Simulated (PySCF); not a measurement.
# C5H8FOP: a tour of settings

Aim: see how C5H8FOP (`COC1=C(F)CPC1`) answers to the choice of functional, basis, grid and SCF options.

Programs: PySCF 2.14.0, with density-fitted response routines of our own. Each step states its level of theory. These are calculated values for one molecule, in the gas phase or a continuum, unless marked as measured. Atoms are numbered from 0 throughout.

### 1 The molecule as given

16 atoms, charge 0, multiplicity 1; geometry from: GFN2-xTB.

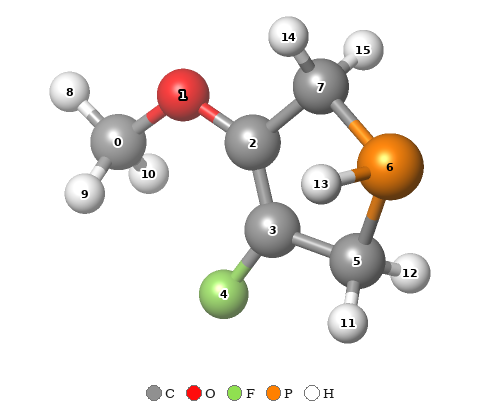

As it starts; carbon grey, oxygen red, fluorine green, phosphorus orange, hydrogen white, atoms numbered.

### 2 Spin-spin couplings: PBE0/6-31G

The job: settings as JSON, then the geometry in Å.

```
{"job": {"kind": "j", "xc": "PBE0", "basis": "6-31G", "scf": {"aux": "def2-universal-jkfit"}}, "charge": 0, "multiplicity": 1}
C     -1.928462    -0.699304     1.490510
O     -1.600118    -0.603665     0.120118
C     -0.347939    -0.200681    -0.203360
C      0.685005     0.166243     0.553111
F      0.703477     0.197757     1.914708
C      1.966994     0.526454    -0.129701
P      1.491795     0.820557    -1.908664
C     -0.061783    -0.189656    -1.681601
H     -2.961896    -1.038898     1.522616
H     -1.844766     0.270282     1.988336
H     -1.288057    -1.421734     2.002994
H      2.430608     1.414354     0.305944
H      2.694019    -0.291110    -0.060668
H      0.850919     2.040105    -1.636042
H     -0.894944     0.229600    -2.247787
H      0.097549    -1.211360    -2.041924
```

Method: PBE0/6-31G indirect spin-spin coupling, non-relativistic, gas phase.

Command:

```console
OMP_NUM_THREADS=1 python probes_run.py task.json out
```

The driver reads the jobs from task.json and runs them one after another.

Standard output:

```text
final grid: 133760 points
cycle   1  E = -710.9581393055  dE =  1.306e+00  |g| = 6.013e-01  |ddm| = 3.999e+00
cycle   2  E = -710.8623860155  dE =  9.575e-02  |g| = 9.458e-01  |ddm| = 1.697e+00
cycle   3  E = -711.0278551051  dE = -1.655e-01  |g| = 1.078e-01  |ddm| = 1.030e+00
cycle   4  E = -711.0302077220  dE = -2.353e-03  |g| = 4.712e-02  |ddm| = 1.739e-01
cycle   5  E = -711.0306901737  dE = -4.825e-04  |g| = 1.427e-02  |ddm| = 6.409e-02
cycle   6  E = -711.0307431728  dE = -5.300e-05  |g| = 2.658e-03  |ddm| = 2.096e-02
cycle   7  E = -711.0307450608  dE = -1.888e-06  |g| = 6.543e-04  |ddm| = 4.086e-03
cycle   8  E = -711.0307451907  dE = -1.299e-07  |g| = 7.705e-05  |ddm| = 1.094e-03
cycle   9  E = -711.0307451920  dE = -1.287e-09  |g| = 4.360e-05  |ddm| = 1.794e-04
cycle  10  E = -711.0307451924  dE = -4.359e-10  |g| = 1.004e-05  |ddm| = 5.045e-05
converged SCF energy = -711.0307451924

Indirect spin-spin couplings (Hz)
  i      j    bonds     total        FC       PSO       DSO        SD
  0 C    1 O    1     16.468    17.825    -1.215    -0.143         -
  0 C    2 C    2     -2.554    -2.298    -0.252    -0.004         -
  0 C    3 C    3      1.070     1.104    -0.068     0.033         -
  0 C    4 F    4      6.188     6.495    -0.213     0.207    -0.302
  0 C    6 P    4     -0.470    -0.405     0.073    -0.094    -0.044
  0 C    7 C    3      3.366     3.442     0.001    -0.077         -
  0 C    8 H    1    153.035   151.803     0.377     0.855         -
  0 C    9 H    1    154.696   153.420     0.335     0.940         -
  0 C   10 H    1    154.154   152.876     0.339     0.939         -
  0 C   11 H    5     -0.197    -0.049     0.080    -0.227         -
  0 C   12 H    5     -0.364    -0.231     0.074    -0.208         -
  0 C   14 H    4     -0.440    -0.241     0.079    -0.278         -
  0 C   15 H    4     -0.451    -0.268     0.083    -0.265         -
  1 O    2 C    1     22.610    19.556     3.255    -0.201         -
  1 O    3 C    2      1.879    -0.686     2.568    -0.003         -
  1 O    4 F    3     -9.474    -3.561    -1.347     0.012    -4.578
  1 O    5 C    3      0.429     0.197     0.198     0.035         -
  1 O    6 P    3      5.221     4.699     0.537     0.045    -0.061
  1 O    7 C    2     -9.510    -9.702     0.217    -0.024         -
  1 O    8 H    2    -12.643   -11.958    -0.710     0.025         -
  1 O    9 H    2     -1.923    -1.464    -0.518     0.059         -
  1 O   10 H    2     -1.901    -1.445    -0.516     0.059         -
  1 O   11 H    4     -0.587    -0.736    -0.024     0.173         -
  1 O   12 H    4     -1.430    -1.569    -0.003     0.143         -
  1 O   13 H    4      0.275     0.246    -0.013     0.042         -
  1 O   14 H    3     -1.209    -1.072    -0.033    -0.104         -
  1 O   15 H    3      0.962     1.035    -0.062    -0.012         -
  2 C    3 C    1    116.342   122.585    -6.654     0.412         -
  2 C    4 F    2     15.098    27.536   -21.540     0.026     9.075
  2 C    5 C    2     13.010    12.965    -0.011     0.055         -
  2 C    6 P    2     -2.097    -1.279    -0.425     0.074    -0.467
  2 C    7 C    1     60.190    60.882    -1.029     0.337         -
  2 C    8 H    3      9.829    10.288     0.040    -0.499         -
  2 C    9 H    3      0.621     0.711    -0.175     0.085         -
  2 C   10 H    3      0.761     0.845    -0.173     0.089         -
  2 C   11 H    3      7.041     7.199     0.131    -0.289         -
  2 C   12 H    3      8.417     8.531    -0.006    -0.108         -
  2 C   13 H    3      0.802     0.640    -0.072     0.233         -
  2 C   14 H    2    -10.111   -10.196    -0.066     0.151         -
  2 C   15 H    2    -10.901   -11.071    -0.022     0.192         -
  3 C    4 F    1   -273.121  -293.144    13.506     1.302     5.215
  3 C    5 C    1     61.864    62.630    -1.106     0.339         -
  3 C    6 P    2     -2.871    -2.417    -0.080     0.084    -0.458
  3 C    7 C    2     14.064    13.791     0.202     0.071         -
  3 C    8 H    4     -0.811    -0.465    -0.015    -0.331         -
  3 C    9 H    4      1.065     1.066    -0.196     0.195         -
  3 C   10 H    4      0.993     0.993    -0.190     0.190         -
  3 C   11 H    2    -11.608   -11.663    -0.082     0.137         -
  3 C   12 H    2    -12.888   -12.993    -0.064     0.169         -
  3 C   13 H    3      0.796     0.615    -0.066     0.247         -
  3 C   14 H    3      7.716     7.825     0.170    -0.279         -
  3 C   15 H    3      8.515     8.576     0.024    -0.085         -
  4 F    5 C    2     15.177    18.180    -3.499     0.055     0.441
  4 F    6 P    3    -36.478   -27.833   -10.718    -0.381     2.455
  4 F    7 C    3      1.256     3.765    -2.694    -0.271     0.456
  4 F    8 H    5      5.469     6.558     0.101    -1.047    -0.144
  4 F    9 H    5      7.174     7.228    -1.342     1.358    -0.070
  4 F   10 H    5      6.658     6.693    -1.285     1.316    -0.066
  4 F   11 H    3      1.281     0.645     0.654     0.258    -0.276
  4 F   12 H    3     -7.654    -8.917     1.461    -0.258     0.059
  4 F   13 H    4     -0.781    -0.725     0.383    -0.443     0.005
  4 F   14 H    4      4.453     5.714     0.042    -1.288    -0.015
  4 F   15 H    4      8.049     9.196     0.062    -1.074    -0.135
  5 C    6 P    1     -4.077   -11.106     0.430     0.234     6.365
  5 C    7 C    2      0.699     0.733    -0.079     0.044         -
  5 C    8 H    5      0.204     0.382     0.119    -0.296         -
  5 C    9 H    5     -0.290    -0.199     0.074    -0.164         -
  5 C   10 H    5     -0.272    -0.189     0.068    -0.151         -
  5 C   11 H    1    156.519   154.470     0.944     1.106         -
  5 C   12 H    1    153.886   151.832     0.945     1.110         -
  5 C   13 H    2     -3.415    -3.589     0.045     0.129         -
  5 C   14 H    3      4.879     5.117     0.129    -0.367         -
  5 C   15 H    3     -1.837    -1.774     0.030    -0.094         -
  6 P    7 C    1     -1.432    -8.815     0.662     0.235     6.486
  6 P    8 H    5     -0.241     0.096     0.039    -0.391     0.015
  6 P    9 H    5     -0.377     0.096    -0.104    -0.265    -0.104
  6 P   10 H    5     -0.324     0.099    -0.003    -0.329    -0.091
  6 P   11 H    2     -4.839    -4.636    -0.273    -0.147     0.218
  6 P   12 H    2     16.617    16.618    -0.127    -0.123     0.249
  6 P   13 H    1    179.581   178.287     0.995     0.858    -0.559
  6 P   14 H    2     -4.243    -4.075    -0.220    -0.146     0.198
  6 P   15 H    2     16.547    16.559    -0.139    -0.116     0.242
  7 C    8 H    4     -0.315    -0.152     0.110    -0.273         -
  7 C    9 H    4     -0.388    -0.256     0.106    -0.238         -
  7 C   10 H    4     -0.383    -0.259     0.096    -0.220         -
  7 C   11 H    3      5.040     5.280     0.125    -0.364         -
  7 C   12 H    3     -1.912    -1.845     0.030    -0.097         -
  7 C   13 H    2     -3.613    -3.795     0.046     0.135         -
  7 C   14 H    1    157.104   155.128     0.869     1.107         -
  7 C   15 H    1    153.469   151.453     0.901     1.115         -
  8 H    9 H    2    -17.941   -16.601     0.903    -2.243         -
  8 H   10 H    2    -17.976   -16.630     0.903    -2.248         -
  8 H   11 H    6     -0.789    -0.071     0.389    -1.107         -
  8 H   12 H    6     -0.799    -0.117     0.366    -1.048         -
  8 H   13 H    6     -0.443    -0.006     0.259    -0.695         -
  8 H   14 H    5     -0.473     0.026     0.221    -0.720         -
  8 H   15 H    5     -0.515     0.076     0.284    -0.875         -
  9 H   10 H    2    -16.353   -15.319     0.856    -1.890         -
  9 H   14 H    5     -0.619    -0.127     0.229    -0.722         -
  9 H   15 H    5     -0.867    -0.049     0.470    -1.288         -
 10 H   11 H    6     -0.249     0.321     0.298    -0.867         -
 10 H   12 H    6      0.398     0.608     0.071    -0.280         -
 10 H   13 H    6     -0.484     0.009     0.306    -0.799         -
 10 H   14 H    5     -0.849    -0.061     0.439    -1.227         -
 10 H   15 H    5     -0.426    -0.105     0.123    -0.444         -
 11 H   12 H    2    -22.548   -22.041     1.049    -1.557         -
 11 H   13 H    3      8.060     7.482    -0.238     0.816         -
 11 H   14 H    4     -1.117    -0.031     0.518    -1.603         -
 11 H   15 H    4      1.089     2.257     0.611    -1.779         -
 12 H   13 H    3     12.530    14.200     0.609    -2.279         -
 12 H   14 H    4      1.097     2.260     0.613    -1.776         -
 12 H   15 H    4      4.521     4.537    -0.061     0.045         -
 13 H   14 H    3      7.850     7.293    -0.246     0.803         -
 13 H   15 H    3     12.676    14.338     0.609    -2.271         -
 14 H   15 H    2    -22.748   -22.246     1.032    -1.534         -
```

It took 15 s on 1 thread of AMD EPYC 7R13, shared host; peak memory 0.61 GiB.

The basis is not made for couplings: without tight functions at the nuclei these values are rough.

Beyond four bonds or across contacts, the largest of 1 Hz or more: F4–H9 7.2 Hz, F4–H10 6.7 Hz, F4–H8 5.5 Hz.

Couplings of 1 Hz or more over one to four bonds, nine at most for each number, with means over like pairs (isotopes 13C, 19F, 1H, 17O, 31P):

```csv
pair,bonds,J (Hz),Fermi contact (Hz),dihedral (°)
C3–F4,1,-273.1,-293.1,–
P6–H13,1,179.6,178.3,–
C7–H14,1,155.3,153.3,–
C5–H11,1,155.2,153.2,–
C0–H8,1,154.0,152.7,–
C2–C3,1,116.3,122.6,–
C3–C5,1,61.9,62.6,–
C2–C7,1,60.2,60.9,–
O1–C2,1,22.6,19.6,–
H14–H15,2,-22.7,-22.2,–
H11–H12,2,-22.5,-22.0,–
H8–H9,2,-17.4,-16.2,–
F4–C5,2,15.2,18.2,–
C2–F4,2,15.1,27.5,–
C3–C7,2,14.1,13.8,–
C2–C5,2,13.0,13.0,–
C3–H11,2,-12.2,-12.3,–
C2–H14,2,-10.5,-10.6,–
F4–P6,3,-36.5,-27.8,-166
H11–H13,3,10.3,10.8,–
H13–H14,3,10.3,10.8,–
O1–F4,3,-9.5,-3.6,1
C3–H14,3,8.1,8.2,–
C2–H11,3,7.7,7.9,–
O1–P6,3,5.2,4.7,165
C2–H8,3,3.7,3.9,–
C0–C7,3,3.4,3.4,177
F4–H14,4,6.3,7.5,–
C0–F4,4,6.2,6.5,–
H11–H14,4,1.7,2.3,–
H11–H15,4,1.1,2.3,–
O1–H11,4,-1.0,-1.2,–
```

Where two rows join the same classes of atoms, they are different kinds of pair (such as cis and trans), each a mean over its own pairs alone.

Means hide unlike values in this fixed geometry: C2–H8 from 0.6 to 9.8 Hz; H11–H14 from -1.1 to 4.5 Hz. They hold only if the pairs exchange fast.

The spin-dipole term was solved for some atoms only; pairs without it lack that part.

The response was solved for the nuclei of C, F, H, P alone, so couplings that need other nuclei can be missing.

Quadrupole couplings from the field gradients of the same density:

```csv
atom,isotope,eQq/h (MHz),η
O1,17O,-11.1,0.76
```

### 3 J couplings: PBE0/pcSseg-0

Same as in step 2 but for these lines:

```diff
@@ -1,2 +1,2 @@
-{"job": {"kind": "j", "xc": "PBE0", "basis": "6-31G", "scf": {"aux": "def2-universal-jkfit"}}, "charge": 0, "multiplicity": 1}
+{"job": {"kind": "j", "xc": "PBE0", "basis": "pcSseg-0", "scf": {"conv": 1e-08}}, "charge": 0, "multiplicity": 1}
 C     -1.928462    -0.699304     1.490510
```

Method: PBE0/pcSseg-0 indirect spin-spin coupling, non-relativistic, gas phase.

Standard output:

```text
final grid: 133760 points
cycle   1  E = -709.8741635113  dE =  1.135e+00  |g| = 5.423e-01  |ddm| = 4.396e+00
cycle   2  E = -709.7938215848  dE =  8.034e-02  |g| = 8.683e-01  |ddm| = 1.685e+00
cycle   3  E = -709.9298778608  dE = -1.361e-01  |g| = 9.220e-02  |ddm| = 9.381e-01
cycle   4  E = -709.9312765208  dE = -1.399e-03  |g| = 5.176e-02  |ddm| = 1.772e-01
cycle   5  E = -709.9318577317  dE = -5.812e-04  |g| = 1.044e-02  |ddm| = 7.151e-02
cycle   6  E = -709.9318850791  dE = -2.735e-05  |g| = 2.113e-03  |ddm| = 1.689e-02
cycle   7  E = -709.9318862069  dE = -1.128e-06  |g| = 5.431e-04  |ddm| = 4.038e-03
cycle   8  E = -709.9318862847  dE = -7.781e-08  |g| = 8.489e-05  |ddm| = 9.601e-04
cycle   9  E = -709.9318862859  dE = -1.208e-09  |g| = 4.870e-05  |ddm| = 1.954e-04
converged SCF energy = -709.9318862859

Indirect spin-spin couplings (Hz)
  i      j    bonds     total        FC       PSO       DSO        SD
  0 C    1 O    1     24.207    25.840    -1.494    -0.140         -
  0 C    2 C    2     -4.965    -4.658    -0.301    -0.006         -
  0 C    3 C    3      2.428     2.471    -0.075     0.032         -
  0 C    4 F    4     14.254    14.593    -0.175     0.203    -0.367
  0 C    6 P    4     -1.054    -0.976     0.063    -0.094    -0.046
  0 C    7 C    3      5.718     5.800    -0.004    -0.077         -
  0 C    8 H    1    158.729   157.280     0.579     0.870         -
  0 C    9 H    1    152.424   150.931     0.537     0.957         -
  0 C   10 H    1    151.969   150.473     0.540     0.956         -
  0 C   11 H    5     -0.209    -0.070     0.087    -0.226         -
  0 C   12 H    5     -0.427    -0.301     0.081    -0.207         -
  0 C   14 H    4     -0.325    -0.133     0.086    -0.278         -
  0 C   15 H    4     -0.427    -0.254     0.091    -0.265         -
  1 O    2 C    1     39.606    35.712     4.090    -0.196         -
  1 O    3 C    2      1.103    -2.156     3.261    -0.002         -
  1 O    4 F    3    -18.242    -9.599    -2.185     0.020    -6.478
  1 O    5 C    3      0.756     0.477     0.244     0.035         -
  1 O    6 P    3      9.640     8.944     0.713     0.045    -0.061
  1 O    7 C    2    -20.225   -20.478     0.278    -0.025         -
  1 O    8 H    2    -13.077   -12.329    -0.767     0.019         -
  1 O    9 H    2     -2.025    -1.531    -0.556     0.061         -
  1 O   10 H    2     -2.005    -1.514    -0.552     0.062         -
  1 O   11 H    4     -0.889    -1.043    -0.019     0.173         -
  1 O   12 H    4     -1.986    -2.133     0.003     0.143         -
  1 O   13 H    4      0.308     0.281    -0.016     0.042         -
  1 O   14 H    3     -1.612    -1.482    -0.022    -0.107         -
  1 O   15 H    3      1.149     1.239    -0.075    -0.015         -
  2 C    3 C    1    209.439   216.760    -7.736     0.415         -
  2 C    4 F    2     43.325    58.828   -26.863     0.016    11.345
  2 C    5 C    2     23.924    23.897    -0.031     0.058         -
  2 C    6 P    2    -14.675   -13.632    -0.589     0.077    -0.530
  2 C    7 C    1    102.048   102.861    -1.154     0.342         -
  2 C    8 H    3     11.200    11.636     0.061    -0.497         -
  2 C    9 H    3      0.657     0.765    -0.191     0.083         -
  2 C   10 H    3      0.819     0.920    -0.187     0.087         -
  2 C   11 H    3      7.350     7.523     0.109    -0.281         -
  2 C   12 H    3      7.884     8.034    -0.051    -0.100         -
  2 C   13 H    3      0.829     0.703    -0.112     0.238         -
  2 C   14 H    2    -11.941   -12.040    -0.060     0.159         -
  2 C   15 H    2    -13.706   -13.873    -0.035     0.202         -
  3 C    4 F    1   -470.736  -491.580    14.469     1.236     5.138
  3 C    5 C    1    105.227   106.129    -1.247     0.345         -
  3 C    6 P    2    -18.181   -17.545    -0.190     0.087    -0.533
  3 C    7 C    2     26.334    26.035     0.225     0.075         -
  3 C    8 H    4     -0.958    -0.619    -0.010    -0.329         -
  3 C    9 H    4      1.049     1.055    -0.197     0.191         -
  3 C   10 H    4      1.007     1.011    -0.190     0.186         -
  3 C   11 H    2    -13.574   -13.639    -0.081     0.146         -
  3 C   12 H    2    -15.865   -15.953    -0.092     0.181         -
  3 C   13 H    3      0.792     0.660    -0.121     0.253         -
  3 C   14 H    3      8.143     8.276     0.137    -0.270         -
  3 C   15 H    3      8.080     8.191    -0.036    -0.075         -
  4 F    5 C    2     47.453    50.949    -4.137     0.050     0.591
  4 F    6 P    3    -65.952   -54.908   -13.494    -0.387     2.836
  4 F    7 C    3      2.250     5.317    -3.255    -0.273     0.461
  4 F    8 H    5      7.102     8.004     0.278    -1.040    -0.140
  4 F    9 H    5      8.809     8.884    -1.307     1.348    -0.116
  4 F   10 H    5      8.262     8.298    -1.231     1.307    -0.112
  4 F   11 H    3      1.778     0.743     0.992     0.245    -0.202
  4 F   12 H    3     -9.361   -11.284     2.058    -0.270     0.135
  4 F   13 H    4     -0.684    -0.796     0.563    -0.457     0.006
  4 F   14 H    4      5.759     7.004     0.088    -1.293    -0.040
  4 F   15 H    4     11.003    12.046     0.173    -1.081    -0.135
  5 C    6 P    1    -43.672   -51.367     0.237     0.235     7.222
  5 C    7 C    2      0.670     0.737    -0.113     0.046         -
  5 C    8 H    5      0.184     0.349     0.128    -0.294         -
  5 C    9 H    5     -0.339    -0.254     0.078    -0.162         -
  5 C   10 H    5     -0.318    -0.243     0.074    -0.149         -
  5 C   11 H    1    147.116   144.589     1.419     1.108         -
  5 C   12 H    1    145.527   142.970     1.447     1.110         -
  5 C   13 H    2     -4.564    -4.741     0.044     0.133         -
  5 C   14 H    3      4.719     4.953     0.127    -0.361         -
  5 C   15 H    3     -2.008    -1.936     0.017    -0.089         -
  6 P    7 C    1    -37.268   -45.408     0.515     0.236     7.389
  6 P    8 H    5     -0.266     0.110    -0.004    -0.390     0.017
  6 P    9 H    5     -0.435     0.099    -0.164    -0.265    -0.105
  6 P   10 H    5     -0.352     0.124    -0.052    -0.328    -0.096
  6 P   11 H    2     -5.947    -5.919    -0.080    -0.140     0.193
  6 P   12 H    2     22.234    22.230    -0.089    -0.115     0.208
  6 P   13 H    1    198.060   196.644     2.945     0.847    -2.376
  6 P   14 H    2     -5.125    -5.091    -0.058    -0.139     0.164
  6 P   15 H    2     22.234    22.261    -0.107    -0.107     0.187
  7 C    8 H    4     -0.452    -0.302     0.121    -0.271         -
  7 C    9 H    4     -0.401    -0.280     0.114    -0.235         -
  7 C   10 H    4     -0.390    -0.280     0.107    -0.218         -
  7 C   11 H    3      4.838     5.073     0.123    -0.358         -
  7 C   12 H    3     -2.076    -2.001     0.018    -0.093         -
  7 C   13 H    2     -4.727    -4.913     0.046     0.139         -
  7 C   14 H    1    148.538   146.098     1.330     1.110         -
  7 C   15 H    1    144.757   142.247     1.395     1.115         -
  8 H    9 H    2    -12.563   -11.319     0.920    -2.164         -
  8 H   10 H    2    -12.594   -11.345     0.920    -2.170         -
  8 H   11 H    6     -0.724    -0.047     0.421    -1.099         -
  8 H   12 H    6     -0.720    -0.077     0.398    -1.040         -
  8 H   13 H    6     -0.417    -0.004     0.279    -0.692         -
  8 H   14 H    5     -0.454     0.025     0.237    -0.716         -
  8 H   15 H    5     -0.506     0.058     0.305    -0.869         -
  9 H   10 H    2    -11.624   -10.646     0.830    -1.808         -
  9 H   14 H    5     -0.550    -0.092     0.258    -0.717         -
  9 H   15 H    5     -0.806    -0.038     0.510    -1.278         -
 10 H   11 H    6     -0.317     0.221     0.324    -0.863         -
 10 H   12 H    6      0.239     0.431     0.088    -0.280         -
 10 H   13 H    6     -0.467     0.003     0.326    -0.796         -
 10 H   14 H    5     -0.787    -0.048     0.480    -1.219         -
 10 H   15 H    5     -0.368    -0.075     0.147    -0.441         -
 11 H   12 H    2    -15.370   -14.924     1.059    -1.505         -
 11 H   13 H    3      5.515     4.959    -0.267     0.823         -
 11 H   14 H    4     -1.049    -0.011     0.548    -1.587         -
 11 H   15 H    4      0.242     1.365     0.637    -1.761         -
 12 H   13 H    3      7.544     9.172     0.628    -2.256         -
 12 H   14 H    4      0.241     1.360     0.639    -1.759         -
 12 H   15 H    4      2.890     2.910    -0.071     0.051         -
 13 H   14 H    3      5.386     4.846    -0.271     0.811         -
 13 H   15 H    3      7.659     9.281     0.626    -2.248         -
 14 H   15 H    2    -15.437   -14.984     1.028    -1.481         -
```

Run time: 14 s. Hardware: 1 thread of AMD EPYC 7R13, shared host; peak memory 0.63 GiB.

The basis is not made for couplings: without tight functions at the nuclei these values are rough.

This run: J(C3,F4) -470.7 Hz, J(C2,C3) 209.4 Hz, J(P6,H13) 198.1 Hz (means over like pairs).

(Continued in part 2 of 3.)
